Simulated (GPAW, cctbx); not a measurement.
# How the cutoff changes the density of FeO

FeO (space group Fm3̄m, No. 225), a = 4.322 Å. Three structure factors of the conventional cell, by PBE in GPAW, with cutoffs from 300 eV to 750 eV on an 8 × 8 × 8 mesh. The cell and the atoms were relaxed with PBE first.

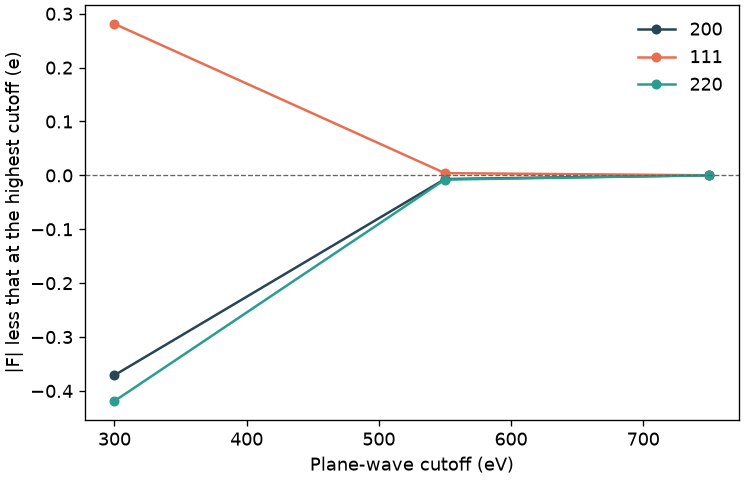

At 300 eV the worst of the three is off by 0.419 e from the last run. From 550 eV on, all three stay within 0.01 e of it. Bonding changes these structure factors by 1.11, 0.76 and 0.40 e, against which the error of the coarsest run isn't small.

Values given without a source come from calculations.

Measured cost of the runs behind these results (FeO), on shared hosts:

| program | run | level | atoms | k-mesh | cutoff | hardware | runs | wall time |
| --- | --- | --- | --- | --- | --- | --- | --- | --- |
| GPAW | SCF and density | PBE, spin-polarised | 2 | 8×8×8 | 550 eV | 4 MPI ranks of Arm Neoverse V1 | 1 | 8.2 s |
| cctbx | structure factors | – | – | – | – | 1 thread of Arm Neoverse V1 | 2 | 0.25 to 0.27 s each |
| GPAW | SCF and density | PBE, spin-polarised | 2 | 8×8×8 | 300 eV | 4 MPI ranks of Arm Neoverse V1 | 1 | 5.7 s |
| GPAW | SCF and density | PBE, spin-polarised | 2 | 8×8×8 | 750 eV | 4 MPI ranks of Arm Neoverse V1 | 1 | 8.2 s |

Each time is that of one step. Some steps read the files of earlier runs, which need not all be listed here.
